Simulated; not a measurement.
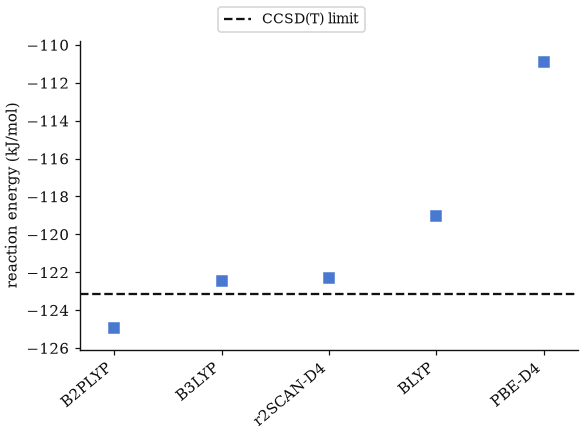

Electronic reaction energy of CH₄Cl₂Si (C[SiH](Cl)Cl) + SiH₄O (O[SiH3]) → Si₂H₄OCl₂ ([SiH3]O[SiH](Cl)Cl) + CH₄ (C) (SMILES in brackets) at several levels (functionals in def2-TZVPP unless a basis is named), isolated molecules at PBE0-D4 triple-zeta geometries, minima by their frequencies, no zero-point or thermal terms. The line is frozen-core CCSD(T) at the basis limit (MP2 extrapolated from triple and quadruple zeta, plus CCSD(T) less MP2 in a smaller set). B2PLYP holds a correlation term that converges slowly with the basis, so part of the distance to the limit is basis error. No dispersion term is added to B2PLYP, B3LYP and BLYP.

What do zero-point energy and temperature add?

Answer. Zero-point change 0.0 kJ/mol; at 298.15 K and 1 bar the CCSD(T) limit plus thermal terms gives an enthalpy of reaction of −120.7 and a free energy of −119.2 kJ/mol (harmonic PBE0-D4 modes, ideal gas).

Give the values.

Answer.
```csv
level,kJ/mol,less CCSD(T) limit
B2PLYP,−125.0,−1.8
B3LYP,−122.5,0.7
r2SCAN-D4,−122.3,0.9
BLYP,−119.1,4.1
PBE-D4,−110.9,12.3
CCSD(T) limit,−123.2,0.0
```

Known limits of this run: one conformer of each flexible molecule.
